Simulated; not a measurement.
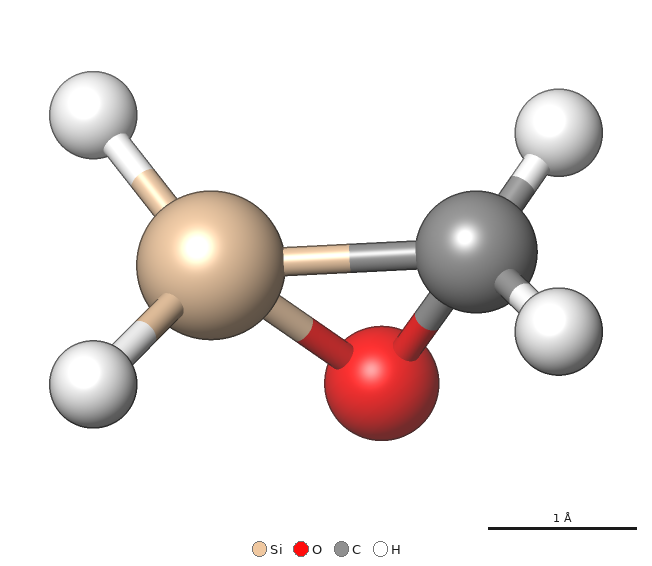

Ball-and-stick drawing of a structure. Every bond is drawn as one stick, whatever its order.

The geometry was computed by an optimisation with PBE0-D4/def2-TZVP.

Give the formula.

CH₄OSi, 7 atoms: 1 carbon, 4 hydrogen, 1 oxygen and 1 silicon.

Give the symmetry (Schoenflies symbol).

Cs.

The parts below concern this one geometry. Atoms keep their numbers from picture to picture.

**Geometry**

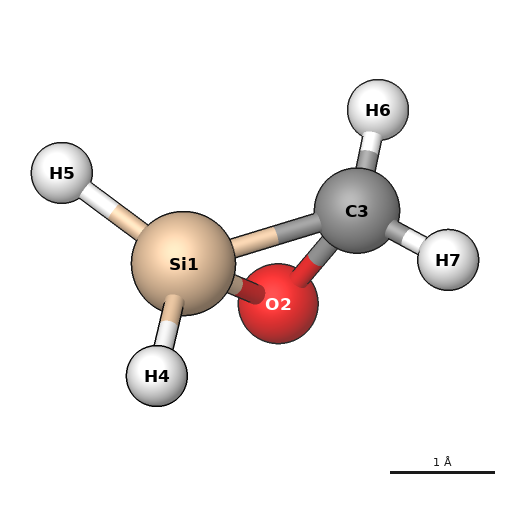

Which bond is the longest?

Si1–C3, 1.804 Å.

**Vibrations**

Harmonic vibrations computed with RKS PBE0-D4/def2-TZVP at a stationary point of the same level.

List the wavenumbers.

15 modes: 491, 634, 640, 758, 780, 812, 951, 1050, 1117, 1133, 1465, 2255, 2271, 3098, 3180 cm⁻¹.

**Electronic properties**

Method: RKS CAM-B3LYP-D4/def2-TZVPP.

Give the dispersion correction at this level.

−8.2 kJ/mol.

**Dipole moment**

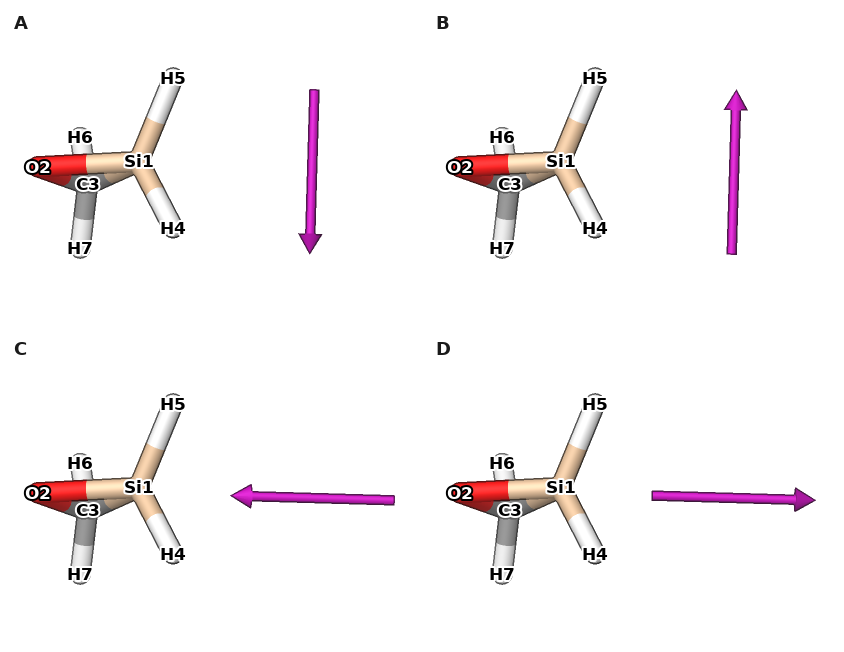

The same molecule four times, each with an arrow. Properties computed with RKS PBE0-D4/def2-TZVP.

Which arrow points along the dipole moment, from the negative to the positive end?

D. The dipole moment is 1.82 D; it points from the side of O2 to the side of H4, H5 (the outermost atoms at the two ends).

Wall time of the runs with 7 atoms in the input: CAM-B3LYP-D4/def2-TZVPP, 0.9 s; PBE0-D4/def2-TZVP relaxation, 6 s; PBE0-D4/def2-TZVP vibrational analysis, 13 s. They ran on 4 threads of Arm Neoverse V2. Launch command: `dft run in.yaml --threads 4 --pin off --events-out ev --progress --plain --max-ram 9574MiB`. The times give a sense of scale, and aren't a controlled comparison. The hosts were shared, so the times are rough. The program was a development build.
